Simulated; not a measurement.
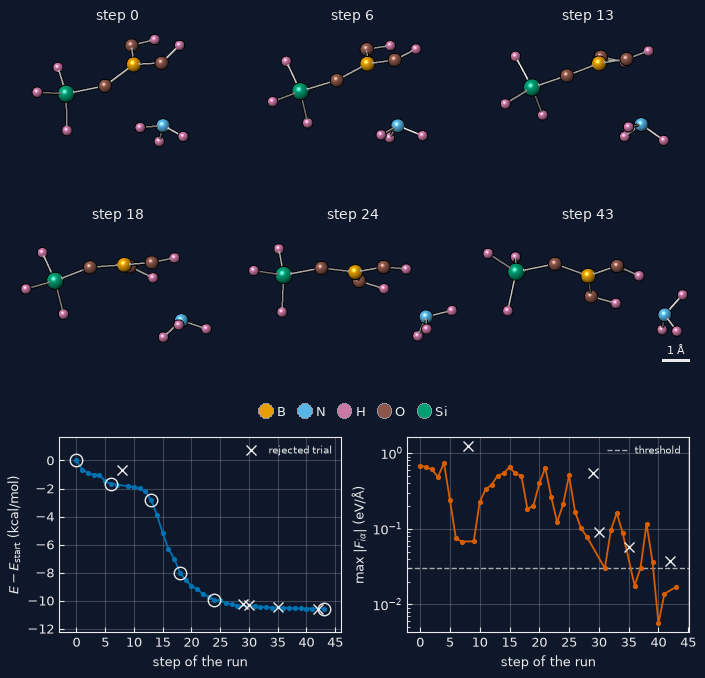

Frames of a relaxation of BSiNH$_{8}$O$_{3}$, marked on the history of the run. The picture is a ball-and-stick view, seen at a tilt.

The run was meant to prepare an end point of a later path (reaction) calculation, from a guessed geometry; whether the relaxed structure still is that end point isn't judged here.

The calculation used an electronic-structure code, RKS CAM-B3LYP-D4/6-31G*. (no spin polarisation; force threshold 0.03 eV/Å; at most 50 steps)

> Describe the path.

The energy falls by 10.6 kcal/mol in 38 accepted moves (43 points after the start). Largest force component: 0.68 eV/Å at the start, 0.017 eV/Å at the end. The line search rejected the trial steps at points 8, 29, 30, 35, 42 of the run, counted from 0. The forces were under the threshold at step 36 (counted from 0), but the run went on from there. The largest moves after the best rigid fit, 2.49 Å, are those of H atoms. Largest moves by element: H 2.49 Å, O 1.98 Å, N 1.26 Å, Si 1.09 Å, B 0.76 Å. Some distances before and after: B–O 1.388 → 1.368 Å, H–O 0.964 → 0.982 Å, H–N 1.034 → 1.018 Å, B–O 1.371 → 1.363 Å. Bond angles that change, for instance: B–O–Si 130.7° → 126.8°, O–Si–H 108.5° → 111.9°, O–B–O 125.6° → 123.5°. Among other motions, groups turn about O–Si by about 45°, B–O by about 25°. Cost: 97 s on 4 threads of Arm Neoverse V1 (shared host), peak memory 0.33 GiB. From step 0 to 6: H atoms move most (0.49 Å), energy −1.66 kcal/mol. From step 6 to 13: an H atom moves most (0.61 Å), energy −1.19 kcal/mol. From step 13 to 18: an H atom moves most (0.78 Å), energy −5.14 kcal/mol. From step 18 to 24: H atoms move most (0.77 Å), energy −1.96 kcal/mol. From step 24 to 43: an H atom moves most (0.67 Å), energy −0.62 kcal/mol.

Limits of the set-up: the start holds two separate molecules, 2.2 Å apart at their closest, whose relative position is a soft coordinate.
